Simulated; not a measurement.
## SiC (F-43m): C_i (6-fold void), q = 0

One charge state (0) of a self-interstitial in SiC (F-43m), run in a cell of 54 host atoms with 1 C put in.

Main program and level: unnamed code; plane-wave PAW DFT, r2SCAN; relaxation and single points of a defect supercell.

### 1. Set-up

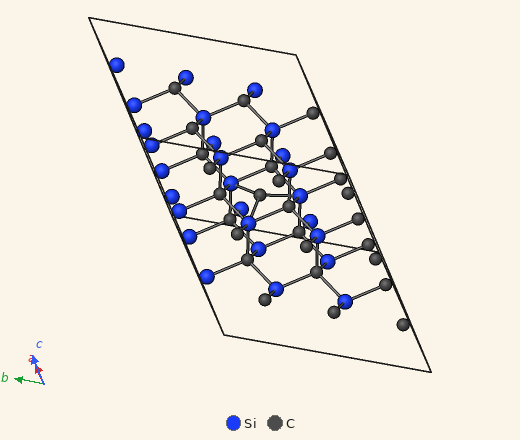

The cell as given, from a free direction (silicon blue, carbon dark grey). Bonds to atoms that aren't drawn are left out.

The cell holds 55 atoms: 27 Si and 28 C. Its edges and angles: a = 9.242 Å, b = 9.242 Å, c = 9.242 Å, α = 60.0°, β = 60.0°, γ = 60.0°. It derives from SiC (space group F-43m). Nearest the centre at fractional (0.208, 0.208, 0.708): C55 at 0.00 Å, C6 at 1.81 Å, Si23 at 1.81 Å, Si11 at 1.81 Å, C24 at 1.81 Å, C12 at 1.81 Å, Si29 at 1.81 Å, C22 at 2.83 Å.

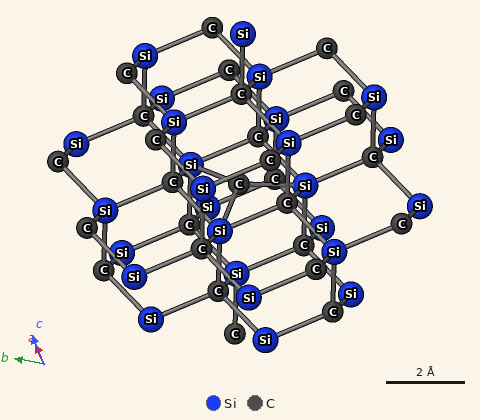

The atoms within 5 Å of the centre.

Known beforehand: the electronic dielectric constant, 7.06, and the static one, 10.43, computed on the host (DFPT, PBEsol, on the r2SCAN cell), and a cell off the functional's own equilibrium shifts the ionic part.

The cell's shortest repeat is 9.2 Å.

### 2. Relaxing the atoms, r2SCAN

Random displacements of about 0.05 Å break the site symmetry at the start, so that the relaxation can reach a distorted minimum if there is one. Forces are taken on a 2×2×2 shifted mesh.

Input file q0.relax/input.yaml:

```yaml
crystal:
  lattice:
    - [0.0, 6.53488873, 6.53488873]
    - [6.53488873, 0.0, 6.53488873]
    - [6.53488873, 6.53488873, 0.0]
  atoms:
    - { symbol: Si, position: [0.0, 0.0, 0.0] }
    - { symbol: C, position: [0.08333333, 0.08333333, 0.08333333] }
    - { symbol: Si, position: [0.0, 0.0, 0.33333333] }
    - { symbol: C, position: [0.08333333, 0.08333333, 0.41666667] }
    - { symbol: Si, position: [0.0, 0.0, 0.66666667] }
    - { symbol: C, position: [0.08333333, 0.08333333, 0.75] }
    - { symbol: Si, position: [0.0, 0.33333333, 0.0] }
    - { symbol: C, position: [0.08333333, 0.41666667, 0.08333333] }
    - { symbol: Si, position: [0.0, 0.33333333, 0.33333333] }
    - { symbol: C, position: [0.08333333, 0.41666667, 0.41666667] }
    - { symbol: Si, position: [0.0, 0.33333333, 0.66666667] }
    - { symbol: C, position: [0.08333333, 0.41666667, 0.75] }
    - { symbol: Si, position: [0.0, 0.66666667, 0.0] }
    - { symbol: C, position: [0.08333333, 0.75, 0.08333333] }
    - { symbol: Si, position: [0.0, 0.66666667, 0.33333333] }
    - { symbol: C, position: [0.08333333, 0.75, 0.41666667] }
    - { symbol: Si, position: [0.0, 0.66666667, 0.66666667] }
    - { symbol: C, position: [0.08333333, 0.75, 0.75] }
    - { symbol: Si, position: [0.33333333, 0.0, 0.0] }
    - { symbol: C, position: [0.41666667, 0.08333333, 0.08333333] }
    - { symbol: Si, position: [0.33333333, 0.0, 0.33333333] }
    - { symbol: C, position: [0.41666667, 0.08333333, 0.41666667] }
    - { symbol: Si, position: [0.33333333, 0.0, 0.66666667] }
    - { symbol: C, position: [0.41666667, 0.08333333, 0.75] }
    - { symbol: Si, position: [0.33333333, 0.33333333, 0.0] }
    - { symbol: C, position: [0.41666667, 0.41666667, 0.08333333] }
    - { symbol: Si, position: [0.33333333, 0.33333333, 0.33333333] }
    - { symbol: C, position: [0.41666667, 0.41666667, 0.41666667] }
    - { symbol: Si, position: [0.33333333, 0.33333333, 0.66666667] }
    - { symbol: C, position: [0.41666667, 0.41666667, 0.75] }
    - { symbol: Si, position: [0.33333333, 0.66666667, 0.0] }
    - { symbol: C, position: [0.41666667, 0.75, 0.08333333] }
    - { symbol: Si, position: [0.33333333, 0.66666667, 0.33333333] }
    - { symbol: C, position: [0.41666667, 0.75, 0.41666667] }
    - { symbol: Si, position: [0.33333333, 0.66666667, 0.66666667] }
    - { symbol: C, position: [0.41666667, 0.75, 0.75] }
    - { symbol: Si, position: [0.66666667, 0.0, 0.0] }
    - { symbol: C, position: [0.75, 0.08333333, 0.08333333] }
    - { symbol: Si, position: [0.66666667, 0.0, 0.33333333] }
    - { symbol: C, position: [0.75, 0.08333333, 0.41666667] }
    - { symbol: Si, position: [0.66666667, 0.0, 0.66666667] }
    - { symbol: C, position: [0.75, 0.08333333, 0.75] }
    - { symbol: Si, position: [0.66666667, 0.33333333, 0.0] }
    - { symbol: C, position: [0.75, 0.41666667, 0.08333333] }
    - { symbol: Si, position: [0.66666667, 0.33333333, 0.33333333] }
    - { symbol: C, position: [0.75, 0.41666667, 0.41666667] }
    - { symbol: Si, position: [0.66666667, 0.33333333, 0.66666667] }
    - { symbol: C, position: [0.75, 0.41666667, 0.75] }
    - { symbol: Si, position: [0.66666667, 0.66666667, 0.0] }
    - { symbol: C, position: [0.75, 0.75, 0.08333333] }
    - { symbol: Si, position: [0.66666667, 0.66666667, 0.33333333] }
    - { symbol: C, position: [0.75, 0.75, 0.41666667] }
    - { symbol: Si, position: [0.66666667, 0.66666667, 0.66666667] }
    - { symbol: C, position: [0.75, 0.75, 0.75] }
    - { symbol: C, position: [0.208333, 0.208333, 0.708333] }
  host:
    repeats: [3, 3, 3]
    atoms:
      - { symbol: Si, position: [0.0, 0.0, 0.0] }
      - { symbol: C, position: [0.25, 0.25, 0.25] }
basis:
  ecutwfc: 500
  xc_grid: 2
hamiltonian:
  xc: r2scan
  pseudopotentials: { kind: paw, paw: { folder: soft_1 } }
kpoints:
  mp_grid: { grid: [2, 2, 2], shift: [0.5, 0.5, 0.5] }
scf:
  occupations: { method: fixed }
  max_iter: 60
output:
  forces: true
  charged_corrections:
    epsilon: 7.06
    static_epsilon: 10.43
    defect_position: [0.208333, 0.208333, 0.708333]
relax:
  f_tol: 0.02
  max_steps: 80
  random_displacement: { amplitude: 0.05, seed: 6891 }
checkpoint:
  write: "../q0.relax.run"
  compress: false
  write_wavefunctions: true
  write_every: 100000
```

Command:

```sh
$ dft run input.yaml --threads 4 --pin off --max-ram 7536MiB --backend cpu --events-out ev --progress --plain --runs-dir out
```

Numbers of over 12 decimals in the logs are rounded to 6 here.

The program printed:

```text
[... repeated set-up lines and file paths are left out, and long positions are rounded to six places ...]
Engine: dft, x86_64-unknown-linux-gnu
Pseudopotentials: kind: paw
Pseudopotential: Si, paw, valence charge 4, recommended cutoff 500 eV (meta_gga), soft_1/Si.paw
Pseudopotential: C, paw, valence charge 4, recommended cutoff 500 eV (meta_gga), soft_1/C.paw
Functional definition: r2SCAN
  parameter k0 = 0.174
  parameter k1 = 0.065
  parameter a1 = 4.9479
  exchange = r2scan_x(k0 = k0, k1 = k1, a1 = a1)
  correlation = r2scan_c
Crystal: 55 atoms, lattice volume = 558.142 Å³
Basis set: ecut = 500 eV, 14163 PW (Γ), exchange–correlation on 144×144×144 points (8 copies of the dense FFT grid, shifted against one another)
Bands: 165, of which v1, the nominal top of the filled ones, is band 110 counted from 1 (109 counted from 0)
Symmetry: 1 space group operations
k-points: 4 of 8 (time reversal used)
Non-local potential: Si, projectors of the file, l = 0: 2, l = 1: 2, l = 2: 1
Non-local potential: C, projectors of the file, l = 0: 2, l = 1: 2, l = 2: 1
PAW form: soft (Blöchl's): semilocal exchange-correlation on the pseudo side does not see the compensation charge
PAW frozen core: Si, regenerated for the run's functional (the file was generated under x = pbe(κ = 0.804, μ = 0.219515), c = pbe(β = 0.066725))
PAW frozen core: C, regenerated for the run's functional (the file was generated under x = pbe(κ = 0.804, μ = 0.219515), c = pbe(β = 0.066725))
PAW one-centre angular grid: Si, 302 points (default); XC on 160 Gauss nodes
PAW one-centre angular grid: C, 302 points (default); XC on 219 of its mesh's 2255 points in the sphere
Initial density: superposition of atomic densities (chi_scale 0.1, normalization cell, long waves kept (reshape's long-wave potential 0.08 eV rms))
Initial wavefunctions: pseudopotential atomic-orbital guess
Functional: x = r2scan, c = r2scan; τ floored in thin density (d = 2e-4 eV/Å³)
SCF iter   1: F=—  HF=-24333.764242 eV  |F-HF|=—  |Δ(HF+E_count)|=         —  Δρ=1.33e-1  dr2=1.21e2  dr2_τ=1.40e1  ethr=3.10e-3  ⟨swp⟩=5.0  Hψ=2313  notcnv=0  defer=211
preconditioner: auto → Resta (q_TF=auto, 2.336 Å⁻¹)  ε∞=3.9  [insulator: Δε(μ)=0.551 eV  Ē_g=13.586 eV  n_scr=112 (ndim 8)  ℏωp=23.3 eV  f_vac=0.000  ε∞_Penn≈3.9]
SCF iter   2: F=—  HF=-24304.011181 eV  |F-HF|=—  |Δ(HF+E_count)|=    2.98e1  Δρ=4.95e-2  dr2=1.29e1  dr2_τ=1.34e0  ethr=3.10e-3  ⟨swp⟩=3.0  Hψ=1424  notcnv=0  defer=204
SCF iter   3: F=—  HF=-24304.663683 eV  |F-HF|=—  |Δ(HF+E_count)|=   6.53e-1  Δρ=1.88e-2  dr2=1.31e0  dr2_τ=4.70e-2  ethr=3.10e-3  ⟨swp⟩=2.5  Hψ=886  notcnv=0  defer=209
SCF iter   4: F=—  HF=-24304.933317 eV  |F-HF|=—  |Δ(HF+E_count)|=   2.70e-1  Δρ=4.37e-3  dr2=2.16e-1  dr2_τ=1.52e-2  ethr=5.96e-4  ⟨swp⟩=4.0  Hψ=1144  notcnv=0  defer=212
SCF iter   5: F=—  HF=-24304.902428 eV  |F-HF|=—  |Δ(HF+E_count)|=   3.09e-2  Δρ=1.11e-3  dr2=5.73e-3  dr2_τ=4.84e-4  ethr=9.81e-5  ⟨swp⟩=3.0  Hψ=814  notcnv=0  defer=212
SCF iter   6: F=—  HF=-24304.903247 eV  |F-HF|=—  |Δ(HF+E_count)|=   8.19e-4  Δρ=2.97e-4  dr2=5.52e-4  dr2_τ=4.75e-5  ethr=2.61e-6  ⟨swp⟩=2.0  Hψ=1077  notcnv=0  defer=212
SCF iter   7: F=—  HF=-24304.903338 eV  |F-HF|=—  |Δ(HF+E_count)|=   9.03e-5  Δρ=9.99e-5  dr2=7.60e-5  dr2_τ=5.42e-6  ethr=2.51e-7  ⟨swp⟩=2.0  Hψ=906  notcnv=0  defer=212
SCF iter   8: F=-24304.903334 eV  HF=-24304.903336 eV  |F-HF|=1.37e-6  |Δ(HF+E_count)|=   1.73e-6  Δρ=3.18e-5  dr2=5.28e-6  dr2_τ=3.45e-7  ethr=4.55e-9  ⟨swp⟩=4.0  Hψ=2440  notcnv=0
SCF 1 converged in 8 iterations: F = -24304.903334 eV  dr2 = 5.28e-6
  greatest PAW one-centre occupation: 0.759 electrons in one spin orbital (limit 2), on the C atom at site 54 (counted from 0), in its partial waves of l = 0
relax step   1: F+E_penalty+E_count = -24304.90333448 eV  Δ(F+E_penalty+E_count) = +0.000e0 eV  max|allowed force component| = 5.067e0 eV/Å  Δτ_max = 0.0000 Å  (8 SCF iters, dr2 threshold 1.00e-5 eV, accepted)
[... the SCF cycles and remarks between the steps are left out from here to the last step ...]
relax step   2: F+E_penalty+E_count = -24306.91222467 eV  Δ(F+E_penalty+E_count) = -2.009e0 eV  max|allowed force component| = 2.948e0 eV/Å  Δτ_max = 0.0624 Å  (6 SCF iters, dr2 threshold 1.00e-4 eV, accepted)
relax step   3: F+E_penalty+E_count = -24307.77939100 eV  Δ(F+E_penalty+E_count) = -8.672e-1 eV  max|allowed force component| = 8.277e-1 eV/Å  Δτ_max = 0.2000 Å  (6 SCF iters, dr2 threshold 1.00e-4 eV, accepted)
relax step   4: F+E_penalty+E_count = -24307.99397702 eV  Δ(F+E_penalty+E_count) = -2.146e-1 eV  max|allowed force component| = 1.116e0 eV/Å  Δτ_max = 0.0681 Å  (5 SCF iters, dr2 threshold 5.40e-5 eV, accepted)
relax step   5: F+E_penalty+E_count = -24308.45397200 eV  Δ(F+E_penalty+E_count) = -4.600e-1 eV  max|allowed force component| = 1.193e0 eV/Å  Δτ_max = 0.2000 Å  (6 SCF iters, dr2 threshold 9.82e-5 eV, accepted)
relax step   6: F+E_penalty+E_count = -24308.50643683 eV  Δ(F+E_penalty+E_count) = -5.246e-2 eV  max|allowed force component| = 3.213e0 eV/Å  Δτ_max = 0.1960 Å  (6 SCF iters, dr2 threshold 1.00e-4 eV, accepted)
relax step   7: F+E_penalty+E_count = -24309.27086423 eV  Δ(F+E_penalty+E_count) = -7.644e-1 eV  max|allowed force component| = 2.444e0 eV/Å  Δτ_max = 0.2000 Å  (7 SCF iters, dr2 threshold 1.00e-4 eV, accepted)
relax step   8: F+E_penalty+E_count = -24309.84575291 eV  Δ(F+E_penalty+E_count) = -5.749e-1 eV  max|allowed force component| = 1.132e0 eV/Å  Δτ_max = 0.1961 Å  (7 SCF iters, dr2 threshold 1.00e-4 eV, accepted)
relax step   9: F+E_penalty+E_count = -24310.08663733 eV  Δ(F+E_penalty+E_count) = -2.409e-1 eV  max|allowed force component| = 4.895e-1 eV/Å  Δτ_max = 0.2000 Å  (6 SCF iters, dr2 threshold 1.00e-4 eV, accepted)
relax step  10: F+E_penalty+E_count = -24310.10224176 eV  Δ(F+E_penalty+E_count) = -1.560e-2 eV  max|allowed force component| = 2.291e-1 eV/Å  Δτ_max = 0.0744 Å  (5 SCF iters, dr2 threshold 4.48e-5 eV, accepted)
relax step  11: F+E_penalty+E_count = -24310.10118711 eV  Δ(F+E_penalty+E_count) = +1.055e-3 eV  max|allowed force component| = 2.206e-1 eV/Å  Δτ_max = 0.0715 Å  (7 SCF iters, dr2 threshold 9.82e-6 eV, rejected (line search))
relax step  12: F+E_penalty+E_count = -24310.11132378 eV  Δ(F+E_penalty+E_count) = -9.082e-3 eV  max|allowed force component| = 1.546e-1 eV/Å  Δτ_max = 0.0347 Å  (8 SCF iters, accepted)
relax step  13: F+E_penalty+E_count = -24310.11574878 eV  Δ(F+E_penalty+E_count) = -4.425e-3 eV  max|allowed force component| = 1.200e-1 eV/Å  Δτ_max = 0.0309 Å  (6 SCF iters, dr2 threshold 5.24e-6 eV, accepted)
relax step  14: F+E_penalty+E_count = -24310.12802574 eV  Δ(F+E_penalty+E_count) = -1.228e-2 eV  max|allowed force component| = 6.894e-1 eV/Å  Δτ_max = 0.1465 Å  (6 SCF iters, dr2 threshold 6.56e-6 eV, accepted)
relax step  15: F+E_penalty+E_count = -24310.17443990 eV  Δ(F+E_penalty+E_count) = -4.641e-2 eV  max|allowed force component| = 1.094e0 eV/Å  Δτ_max = 0.0736 Å  (5 SCF iters, dr2 threshold 1.00e-4 eV, accepted)
relax step  16: F+E_penalty+E_count = -24310.27068293 eV  Δ(F+E_penalty+E_count) = -9.624e-2 eV  max|allowed force component| = 1.507e0 eV/Å  Δτ_max = 0.1086 Å  (5 SCF iters, dr2 threshold 1.00e-4 eV, accepted)
relax step  17: F+E_penalty+E_count = -24310.44525903 eV  Δ(F+E_penalty+E_count) = -1.746e-1 eV  max|allowed force component| = 1.238e0 eV/Å  Δτ_max = 0.0873 Å  (5 SCF iters, dr2 threshold 1.00e-4 eV, accepted)
relax step  18: F+E_penalty+E_count = -24310.11645147 eV  Δ(F+E_penalty+E_count) = +3.288e-1 eV  max|allowed force component| = 2.686e0 eV/Å  Δτ_max = 0.1970 Å  (6 SCF iters, dr2 threshold 1.00e-4 eV, rejected (line search))
relax step  19: F+E_penalty+E_count = -24310.44974586 eV  Δ(F+E_penalty+E_count) = -4.487e-3 eV  max|allowed force component| = 8.721e-1 eV/Å  Δτ_max = 0.0957 Å  (8 SCF iters, accepted)
relax step  20: F+E_penalty+E_count = -24310.40817561 eV  Δ(F+E_penalty+E_count) = +4.157e-2 eV  max|allowed force component| = 1.413e0 eV/Å  Δτ_max = 0.1000 Å  (5 SCF iters, dr2 threshold 1.00e-4 eV, rejected (line search))
relax step  21: F+E_penalty+E_count = -24310.51259741 eV  Δ(F+E_penalty+E_count) = -6.285e-2 eV  max|allowed force component| = 2.529e-1 eV/Å  Δτ_max = 0.0487 Å  (7 SCF iters, accepted)
relax step  22: F+E_penalty+E_count = -24310.51081851 eV  Δ(F+E_penalty+E_count) = +1.779e-3 eV  max|allowed force component| = 5.013e-1 eV/Å  Δτ_max = 0.0332 Å  (5 SCF iters, dr2 threshold 5.38e-6 eV, rejected (line search))
relax step  23: F+E_penalty+E_count = -24310.51851414 eV  Δ(F+E_penalty+E_count) = -5.917e-3 eV  max|allowed force component| = 5.424e-2 eV/Å  Δτ_max = 0.0166 Å  (6 SCF iters, accepted)
SCF iter   1: F=—  HF=-24310.519176 eV  |F-HF|=—  |Δ(HF+E_count)|=         —  Δρ=2.82e-4  dr2=4.18e-4  dr2_τ=3.54e-4  ethr=1.46e-6  ⟨swp⟩=5.0  Hψ=1320  notcnv=0  defer=212
SCF iter   2: F=—  HF=-24310.519160 eV  |F-HF|=—  |Δ(HF+E_count)|=   1.61e-5  Δρ=1.49e-4  dr2=1.00e-4  dr2_τ=1.34e-6  ethr=1.90e-7  ⟨swp⟩=2.0  Hψ=1132  notcnv=0  defer=212
SCF iter   3: F=—  HF=-24310.519140 eV  |F-HF|=—  |Δ(HF+E_count)|=   1.97e-5  Δρ=2.87e-5  dr2=3.99e-6  dr2_τ=7.59e-7  ethr=4.56e-8  ⟨swp⟩=2.0  Hψ=905  notcnv=0  defer=195
SCF iter   4: F=—  HF=-24310.518917 eV  |F-HF|=—  |Δ(HF+E_count)|=   2.23e-4  Δρ=9.38e-6  dr2=3.69e-7  dr2_τ=3.53e-8  ethr=1.82e-9  ⟨swp⟩=2.8  Hψ=908  notcnv=0  defer=195
SCF iter   5: F=-24310.518917 eV  HF=-24310.518917 eV  |F-HF|=2.39e-9  |Δ(HF+E_count)|=   1.23e-7  Δρ=2.46e-6  dr2=3.03e-8  dr2_τ=2.89e-9  ethr=4.55e-11  ⟨swp⟩=5.0  Hψ=2328  notcnv=0
SCF 24 converged in 5 iterations: F = -24310.518917 eV  dr2 = 3.03e-8
relax step  24: F+E_penalty+E_count = -24310.51891709 eV  Δ(F+E_penalty+E_count) = -4.029e-4 eV  max|allowed force component| = 8.686e-3 eV/Å  Δτ_max = 0.0038 Å  (5 SCF iters, accepted)
NSCF: frozen V_eff on 4 k-points
the band table was solved once a step of the walk had ended and its energy, with any forces and stress, was formed, with the checks that follow a solve (3726 applications of the Hamiltonian). They found nothing against the state; [...]
iter 1 solved again at ethr=1.38e-11 eV; its pass at ethr=3.10e-3 eV (dr2=3.03e-8 eV) is discarded
SCF iter   1: F=—  HF=-24310.518917 eV  |F-HF|=—  |Δ(HF+E_count)|=         —  Δρ=2.46e-6  dr2=3.03e-8  dr2_τ=2.89e-9  ethr=1.38e-11  ⟨swp⟩=1.0  Hψ=1836  notcnv=0
SCF iter   2: F=-24310.518917 eV  HF=-24310.518917 eV  |F-HF|=5.24e-9  |Δ(HF+E_count)|=   5.83e-9  Δρ=1.41e-6  dr2=7.86e-9  dr2_τ=3.11e-10  ethr=1.38e-11  ⟨swp⟩=4.0  Hψ=1571  notcnv=0
SCF 25 converged in 2 iterations: F = -24310.518917 eV  dr2 = 7.86e-9
NSCF: frozen V_eff on 4 k-points
the band table was solved once a step of the walk had ended and its energy, with any forces and stress, was formed, with the checks that follow a solve (2467 applications of the Hamiltonian). They found nothing against the state; [...]
SCF converged after 2 iterations
Free energy (F): -24310.518917 eV
Harris-Foulkes:  -24310.518917 eV  (|F-HF|=5.24e-9)
Internal energy: -24310.518917 eV  (E = F + TS)
E sigma→0 (E₀):  -24310.518917 eV
Fermi energy:    10.980067 eV
--- Per-component energies (eV) ---
  E_band       = 720.116509
  E_kinetic    = 3722.690779
  E_local      = -2688.441465  (includes V_loc(G=0)·N_el)
  E_nonlocal   = 1216.832531
  E_hartree    = 916.954059
  E_xc         = -2791.816563
  E_vxc        = -3254.049508  (∫ρ·V_xc dr)
  E_paw        = -16841.096584  (= ΣΔE_a)
  E_vpaw       = -262.789449  (= ΣTr[D̂ρ^β])
  E_aug_tail   = 0.000397  (compensation charges beyond the density's cutoff)
  E_vtau       = 151.965053  (kinetic-family band-sum trace: ∫τ·v_τ [+ j·A + Jᵃ·Aᵃ] dr)
  E_ewald      = -7842.884709
  E_core_change = -2.757362  (= ΣΔE_core)
  E_smearing   = -0.000000  (= −TS)
  E_closure    = 0.000000  (closes the sum)
  Σ components = -24310.518917   (vs F -24310.518917, Δ=0.00e0)
--- Forces (eV/Å), atoms counted from 1 ---
  atom   1  Si     0.00107663     0.00204339     0.00167466
  atom   2  C      0.00043172    -0.00498640     0.00164250
  [... 3 atoms left out ...]
  atom   6  C      0.00151237    -0.00328096     0.00120866
  [... 3 atoms left out ...]
  atom  10  C      0.00158593     0.00037748     0.00123598
  atom  11  Si    -0.00174161     0.00410827    -0.00215801
  atom  12  C     -0.00119178    -0.00149889     0.00024947
  [... 9 atoms left out ...]
  atom  22  C      0.00059063     0.00112400     0.00074105
  atom  23  Si    -0.00575486     0.00088811     0.00370286
  atom  24  C     -0.00561288    -0.00102990    -0.00772732
  [... 4 atoms left out ...]
  atom  29  Si     0.00027481     0.00035420    -0.00446748
  [... 25 atoms left out ...]
  atom  55  C      0.00871493     0.00438349     0.00361757
  max |Σ_I F_I| component: 2.59e-3 eV/Å
--- Band table (eV) ---
  k-point 0: bands = ["-7.3180", "-6.2628", "-5.4381", "-4.9409", [... 157 left out ...] "18.3621", "18.3967", "18.5749", "18.6351"]
  k-point 1: bands = ["-7.2512", "-6.1202", "-5.7356", "-5.4141", [... 157 left out ...] "18.1764", "18.1959", "18.3618", "18.4278"]
  [... further k-points left out ...]
--- Relaxed structure (24 steps of the walk, 20 accepted, 0 SCFs on fresh bases) ---
  F+E_penalty+E_count = -24310.51891709 eV   max|allowed force component| = 8.686e-3 eV/Å
  atoms:
    - { symbol: Si, position: [-0.007247, 0.003578, 0.000584] }
    - { symbol: C, position: [0.072260, 0.085524, 0.088900] }
    [... 3 atoms left out ...]
    - { symbol: C, position: [0.074300, 0.087599, 0.749799] }
    [... 3 atoms left out ...]
    - { symbol: C, position: [0.078514, 0.419550, 0.414718] }
    - { symbol: Si, position: [-0.007089, 0.337366, 0.664709] }
    - { symbol: C, position: [0.074285, 0.420653, 0.749765] }
    [... 9 atoms left out ...]
    - { symbol: C, position: [0.412948, 0.086422, 0.414593] }
    - { symbol: Si, position: [0.318399, 0.005500, 0.661014] }
    - { symbol: C, position: [0.509076, 0.016216, 0.790161] }
    [... 4 atoms left out ...]
    - { symbol: Si, position: [0.318297, 0.347930, 0.660778] }
    [... 25 atoms left out ...]
    - { symbol: C, position: [0.348672, 0.109554, 0.765722] }
```

Wall time 8.5 min (4 threads of Intel Xeon Platinum 8259CL at 2.50GHz (Skylake/Cascade Lake), shared host); peak memory 2.8 GiB; 30 min of CPU time.

(Continued in part 2 of 2.)

[Logs are printed without paths, hosts, clocks, repeated set-up lines and the standing remarks that a program may print on its own settings, such as how far it seeks lower states.]

[Hosts, paths, dates, database ids (printed as entryN), source tags and the programs' standing remarks are cut or masked in the printed files.]

[A defect's name tells the site on which it was built; relaxed atoms can leave that site.]

[For some hosts the program warned that the k-mesh of the response run may be too coarse for force constants and the static dielectric constant; such warnings are not shown here.]
